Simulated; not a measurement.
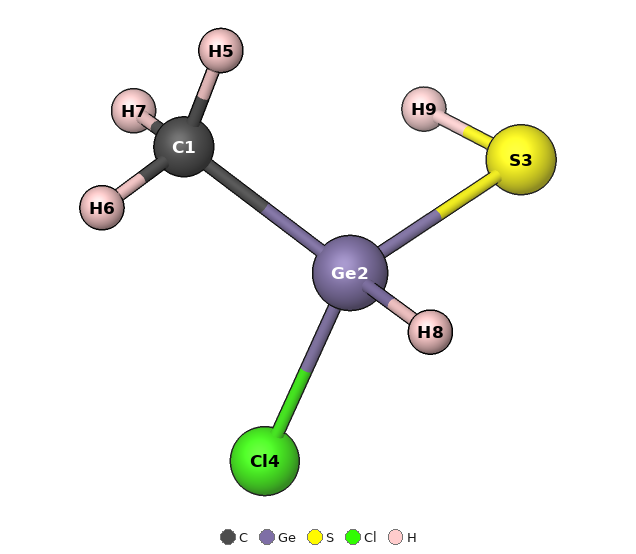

The geometry was computed by an optimisation with PBE-D4/def2-SVP. No frequency run is at hand to confirm it as a minimum.

Give these bond angles: Ge2–C1–H5, Ge2–C1–H6, Ge2–C1–H7, C1–Ge2–S3, C1–Ge2–Cl4, C1–Ge2–H8, S3–Ge2–Cl4, S3–Ge2–H8, Cl4–Ge2–H8, Ge2–S3–H9.

```tsv
angle	degrees
Ge2–C1–H5	109.5
Ge2–C1–H6	109.6
Ge2–C1–H7	109.6
C1–Ge2–S3	112.2
C1–Ge2–Cl4	106.6
C1–Ge2–H8	115.0
S3–Ge2–Cl4	110.3
S3–Ge2–H8	105.2
Cl4–Ge2–H8	107.3
Ge2–S3–H9	93.5
```

Cost: the run behind this (9 atoms in its input) took 14 s of wall time on 2 threads of AMD EPYC 7R13. The host was shared, so the time is rough. The program was a development build.
